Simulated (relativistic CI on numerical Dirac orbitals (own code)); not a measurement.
# Nb⁴⁺: relativistic CI calculation

System: Nb⁴⁺.
Method: Dirac-Coulomb-Breit CI, KLI orbitals optimised for each configuration, model QED (radiative potential, 1s self-energy scaled to tabulated hydrogen-like ionisation energies), multiplet model of photoemission in the sudden approximation in a parametric crystal field (relativistic CI on numerical Dirac orbitals, in-house).

Summary:

- outcome: converged
- hardware: 1 CPU thread, shared host

Remarks:

Limits: free-ion energies without screening by ligands, so binding energies differ from solids by tens of eV; the exchange splitting of an s hole is too large without intra-shell correlation.

The input:
```
atom Nb  Z=41  charge=4  electrons=37
nucleus A=93  rms_radius_fm=4.3240
hamiltonian dirac-coulomb  breit=on  qed=on  c_scale=1
orbitals kli  potential=per-configuration
slater_scale 1
correlation none
mixing on
configurations
  [Kr] 4d
  [Ar] 3d10 4s 4p6 4d
end
photoemission 4s T=80 lorentz=1.4 gauss=0.6
crystal_field Td 10Dq=-24900
```

The program writes its results to a structured record and prints no log; tables and figures of this report are taken from that record.

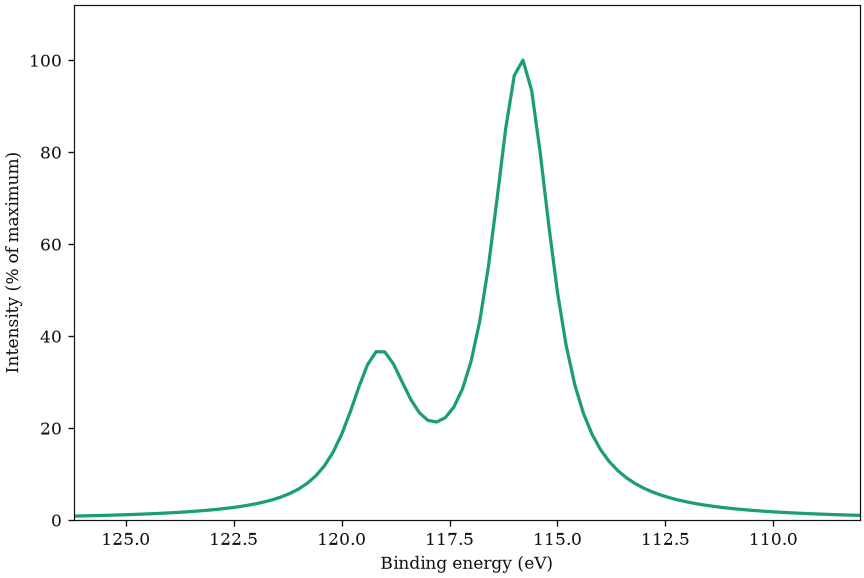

4s photoemission of Nb⁴⁺ (niobium, Z = 41), [Kr] 4d, in a field of Td symmetry with 10Dq = −24,900 cm⁻¹. Multiplet model: relativistic Dirac–Coulomb–Breit theory, one configuration a step, Slater integrals scaled by 1, 80 K, Voigt broadening (Lorentzian 1.4 eV, Gaussian 0.6 eV full widths), computed with a radial Dirac CI code. The main maxima lie at 115.8 eV (100) and 119.1 eV (37), heights in % of the largest; the centroid is at 116.7 eV. The ground state has S = 0.50.
